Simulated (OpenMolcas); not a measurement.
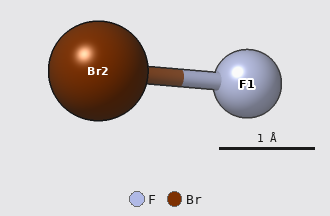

The input geometry (ball-and-stick view, seen at a tilt; atoms are numbered from 1 in the order of the input). Bond lengths as drawn: Br–F 1.75 Å.

# Single-point calculation, with input and output: BrF (part 1 of 2)

The run: single-point calculation of BrF (bromine fluoride), SMILES FBr. Method and program: CASPT2/ANO-S-VDZ (OpenMolcas 26.06).

The geometry comes from this level: PBE0-D4/def2-TZVP.

The program's output
```
--- Start Module: gateway ---

                                              &GATEWAY

                       available to each process: 1.9 GB of memory, 1 thread

++    Symmetry information:
      ---------------------

                    Character Table for C1

                             E
                    a        1  x, y, xy, Rz, z, xz, Ry, yz, Rx, I
--

++    Basis set information:
      ----------------------

      Basis set label: F.ANO-S...3S2P.

      Electronic valence basis set:
      ------------------
      Associated Effective Charge   9.000000 au
      Associated Actual Charge      9.000000 au
      Nuclear Model: Point charge

      Shell  nPrim  nBasis  Cartesian Spherical Contaminant
         s      10       3        X
         p       6       2        X

      Basis set label: BR.ANO-S...5S4P1D.

      Electronic valence basis set:
      ------------------
      Associated Effective Charge  35.000000 au
      Associated Actual Charge     35.000000 au
      Nuclear Model: Point charge

      Shell  nPrim  nBasis  Cartesian Spherical Contaminant
         s      17       5        X
         p      15       4        X
         d       9       1                 X
--

++    Molecular structure info:
      -------------------------

                    ************************************************
                    **** Cartesian Coordinates / bohr, angstrom ****
                    ************************************************

     Center  Label                x              y              z                     x              y              z
        1      F1               0.000000       0.000000       0.043861              0.000000       0.000000       0.023210
        2      BR2              0.000000       0.000000       3.357533              0.000000       0.000000       1.776730
--

            Nuclear Potential Energy             95.06069000 au

--- Stop Module: gateway /rc=_RC_ALL_IS_WELL_ ---
--- Module gateway spent 1 second ---

--- Start Module: seward ---

                                              &SEWARD

                       available to each process: 1.9 GB of memory, 1 thread

               SEWARD will generate:
                  Multipole Moment integrals up to order  2
                  Kinetic Energy integrals
                  Nuclear Attraction integrals (point charge)
                  One-Electron Hamiltonian integrals
                  Velocity integrals
                  Orbital angular momentum around (  0.0000   0.0000   2.7146 )
                  Velocity quadrupole around (  0.0000   0.0000   2.7146 )
                  RI decomposed two-electron repulsion integrals stored Cholesky style
                   - acCD auxiliary basis
                   - CD Threshold:   1.00E-04

                   Integrals are discarded if absolute value <: 1.00E-14
                   Integral cutoff threshold is set to       <: 1.00E-16

            Nuclear Potential Energy             95.06069000 au

      Basis set specifications :
      Symmetry species         a
      Basis functions           31

--- Stop Module: seward /rc=_RC_ALL_IS_WELL_ ---

--- Start Module: rasscf ---

                                              &RASSCF

                       available to each process: 1.9 GB of memory, 1 thread

      Header of the ONEINT file:
      --------------------------

      OrdInt status: non-squared

      Cartesian coordinates in angstrom:
      -----------------------------------------------------
      No.  Label        X            Y            Z
      -----------------------------------------------------
       1   F1         0.00000000   0.00000000   0.02321000
       2   BR2        0.00000000   0.00000000   1.77673000
      -----------------------------------------------------
      Nuclear repulsion energy =   95.06069000

++    Wave function specifications:
      -----------------------------

      Number of closed shell electrons          30
      Number of electrons in active shells      14
      Max number of holes in RAS1 space          0
      Max nr of electrons in RAS3 space          0
      Number of inactive orbitals               15
      Number of active orbitals                  8
      Number of secondary orbitals               8
      Spin quantum number                      0.0
      State symmetry                             1
--

++    Orbital specifications:
      -----------------------

      Symmetry species                           1
                                                 a
      Frozen orbitals                            0
      Inactive orbitals                         15
      Active orbitals                            8
      RAS1 orbitals                              0
      RAS2 orbitals                              8
      RAS3 orbitals                              0
      Secondary orbitals                         8
      Deleted orbitals                           0
      Number of basis functions                 31
--

++    CI expansion specifications:
      ----------------------------

      Number of CSFs                            36
      Number of spin combinations               36
      Number of determinants                    64
      Number of root(s) required                 1
      Root chosen for geometry opt.              1
      CI root used                               1

      highest root included in the CI            1
      max. size of the explicit Hamiltonian     36
--

++    Optimization specifications:
      ----------------------------

      RASSCF algorithm: LK RI/DF
      Maximum number of macro iterations       200
      Maximum number of SX iterations          100
      Threshold for RASSCF energy            1.000E-08
      Threshold for max MO rotation          1.000E-01
      Threshold for max BLB element          1.000E-04
      Level shift parameter                  1.000E+00
      Make Quasi-Newton update
--

      The MO-coefficients are taken from the file:
      step2.RasOrb
      Title: RASSCF average (pseudo-natural) orbitals

      Total molecular charge    0.00

      ************************************************************************************************************************
      *                                            Wave function control section                                             *
      ************************************************************************************************************************

                                         RASSCF iterations: Energy and convergence statistics
                                         ----------------------------------------------------

          iter iter root      energy       change     param      element    value   shift minimum  type update hh:mm:ss
 Nr of preliminary CI iterations:   1
      Total energies have been shifted. Add                -2000.00 au
        1   1    3    1  -671.83624948    0.00E+00  -5.32E-05    6  31 1 -8.54E-06   0.19   0.00    SX    NO    0:00:00
        2   1    3    1  -671.83624948   -1.41E-11  -2.95E-05   20  27 1 -3.68E-07   0.19   0.00    SX    NO    0:00:00
        3   1    2    1  -671.83624948   -4.82E-11  -1.66E-05   20  27 1 -1.63E-07   0.19   0.00    SX    NO    0:00:00
        4   1    2    1  -671.83624948    2.77E-11   9.10E-06   20  27 1 -8.78E-08   0.19   0.00    SX    NO    0:00:00
      Convergence after  4 iterations
        5   1    2    1  -671.83624948    2.73E-12   9.10E-06   20  27 1 -4.70E-08   0.19   0.00    SX    NO    0:00:00

      ************************************************************************************************************************
                                                      Wave function printout:
                       occupation of active orbitals, and spin coupling of open shells (u,d: Spin up or down)
      ************************************************************************************************************************

      Note: transformation to natural orbitals
      has been made, which may change the order of the CSFs.

      printout of CI-coefficients larger than  0.05 for root  1
      energy=   -2671.836249
      conf/sym  11111111     Coeff  Weight
             1  22222220  -0.98083 0.96203
            10  22220222   0.18977 0.03601

      Natural orbitals and occupation numbers for root  1
      sym 1:   1.999598   1.998597   1.999805   1.999805   1.927971   1.999139   1.999139   0.075946

      ************************************************************************************************************************
      *                                                    Final results                                                     *
      ************************************************************************************************************************

++    Final optimization conditions:
      ------------------------------

      Average CI energy                           -2671.83624948
      RASSCF energy for state  1                  -2671.83624948
      Super-CI energy                                -0.00000000
      RASSCF energy change                            0.00000000
      Max change in MO coefficients               9.172E-06
      Max non-diagonal density matrix element     9.102E-06
      Maximum BLB matrix element                 -4.697E-08
      (orbital pair  20,  27 in symmetry   1)
      Norm of electronic gradient            7.051E-08
--

      Final state energy(ies):
      ------------------------

::    RASSCF root number  1 Total energy:  -2671.83624948

++    Molecular orbitals:
      -------------------

      Pseudonatural active orbitals and approximate occupation numbers

      Molecular orbitals for symmetry species 1: a

      Orbital                 1         2         3         4         5         6         7         8         9        10
      Energy          -490.0915  -65.2343  -58.5919  -58.5888  -58.5888  -26.2892   -9.9108   -7.5292   -7.5107   -7.5107
      Occ. No.           2.0000    2.0000    2.0000    2.0000    2.0000    2.0000    2.0000    2.0000    2.0000    2.0000

     1 F1     1s         0.0000    0.0000    0.0000    0.0000   -0.0000    0.9989    0.0001    0.0001    0.0000    0.0000
     2 F1     2s         0.0000    0.0001    0.0001    0.0000    0.0000   -0.0453    0.0019   -0.0053   -0.0000   -0.0000
     3 F1     3s         0.0000   -0.0000    0.0000    0.0000    0.0000   -0.0012    0.0001    0.0000   -0.0000    0.0000
     4 F1     2px        0.0000    0.0000   -0.0000   -0.0000    0.0000    0.0000   -0.0000   -0.0000    0.0056   -0.0034
     5 F1     3px        0.0000   -0.0000   -0.0000    0.0000   -0.0000    0.0000   -0.0000    0.0000   -0.0001    0.0001
     6 F1     2py        0.0000   -0.0000    0.0000    0.0000    0.0000   -0.0000    0.0000   -0.0000   -0.0034   -0.0056
     7 F1     3py        0.0000    0.0000    0.0000   -0.0000   -0.0000   -0.0000   -0.0000   -0.0000    0.0001    0.0001
     8 F1     2pz        0.0000    0.0001    0.0001    0.0000    0.0000    0.0018   -0.0002   -0.0021    0.0000   -0.0000
     9 F1     3pz        0.0000    0.0000   -0.0000    0.0000    0.0000   -0.0008    0.0000    0.0004   -0.0000    0.0000
    10 BR2    1s         0.9922    0.1244    0.0002   -0.0000    0.0000    0.0000    0.0090    0.0001    0.0000    0.0000
    11 BR2    2s        -0.1244    0.9811    0.0015   -0.0000    0.0000    0.0002    0.1485    0.0016    0.0000   -0.0000
    12 BR2    3s         0.0096   -0.1485   -0.0003   -0.0000   -0.0000    0.0006    0.9888    0.0098    0.0000    0.0000
    13 BR2    4s        -0.0000    0.0008    0.0003   -0.0000    0.0000   -0.0029   -0.0094   -0.0007   -0.0000    0.0000
    14 BR2    5s        -0.0000   -0.0000   -0.0000   -0.0000   -0.0000    0.0005   -0.0001    0.0007    0.0000   -0.0000
    15 BR2    2px       -0.0000    0.0000   -0.0000   -0.5664    0.8237   -0.0000    0.0000   -0.0000   -0.0232    0.0140
    16 BR2    3px        0.0000   -0.0000    0.0000    0.0154   -0.0223    0.0000    0.0000   -0.0000   -0.8551    0.5175
    17 BR2    4px       -0.0000    0.0000   -0.0000   -0.0001    0.0001    0.0000   -0.0000    0.0000    0.0134   -0.0081
    18 BR2    5px       -0.0000   -0.0000   -0.0000    0.0000   -0.0000   -0.0000    0.0000   -0.0000   -0.0008    0.0005
    19 BR2    2py        0.0000    0.0000   -0.0000    0.8237    0.5664   -0.0000   -0.0000   -0.0000    0.0140    0.0232
    20 BR2    3py       -0.0000    0.0000    0.0000   -0.0223   -0.0154   -0.0000    0.0000   -0.0000    0.5175    0.8551
    21 BR2    4py       -0.0000   -0.0000   -0.0000    0.0001    0.0001   -0.0000    0.0000   -0.0000   -0.0081   -0.0134
    22 BR2    5py       -0.0000   -0.0000   -0.0000   -0.0000   -0.0000    0.0000   -0.0000    0.0000    0.0005    0.0008
    23 BR2    2pz       -0.0000   -0.0015    0.9996   -0.0000    0.0000   -0.0001   -0.0002    0.0270    0.0000    0.0000
    24 BR2    3pz        0.0000   -0.0000   -0.0270    0.0000   -0.0000   -0.0009   -0.0098    0.9994    0.0000    0.0000
    25 BR2    4pz        0.0000    0.0001   -0.0000    0.0000   -0.0000   -0.0008   -0.0012    0.0022   -0.0000    0.0000
    26 BR2    5pz        0.0000   -0.0000    0.0000    0.0000   -0.0000   -0.0006    0.0003   -0.0015   -0.0000    0.0000
    27 BR2    3d2-       0.0000   -0.0000   -0.0000   -0.0000    0.0000    0.0000   -0.0000   -0.0000   -0.0000   -0.0000
    28 BR2    3d1-      -0.0000   -0.0000    0.0000   -0.0001   -0.0001    0.0000   -0.0000    0.0000   -0.0012   -0.0020
    29 BR2    3d0       -0.0000    0.0001   -0.0001   -0.0000   -0.0000    0.0004    0.0016   -0.0052   -0.0000   -0.0000
    30 BR2    3d1+       0.0000    0.0000    0.0000    0.0001   -0.0001   -0.0000    0.0000   -0.0000    0.0020   -0.0012
    31 BR2    3d2+      -0.0000   -0.0000    0.0000    0.0000    0.0000   -0.0000    0.0000   -0.0000   -0.0000   -0.0000

      Orbital                11        12        13        14        15        16        17        18        19        20
      Energy            -3.2569   -3.2513   -3.2513   -3.2474   -3.2474   -1.6426   -1.0719   -0.7118   -0.7118   -0.6740
      Occ. No.           2.0000    2.0000    2.0000    2.0000    2.0000    1.9996    1.9986    1.9998    1.9998    1.9280
```

Time and hardware: the OpenMolcas run behind this (2 atoms in its input) took 3 s of wall time on one thread of Arm Neoverse V1. Command: `pymolcas step8.inp > step8.log`. The host was shared, so the time is rough.
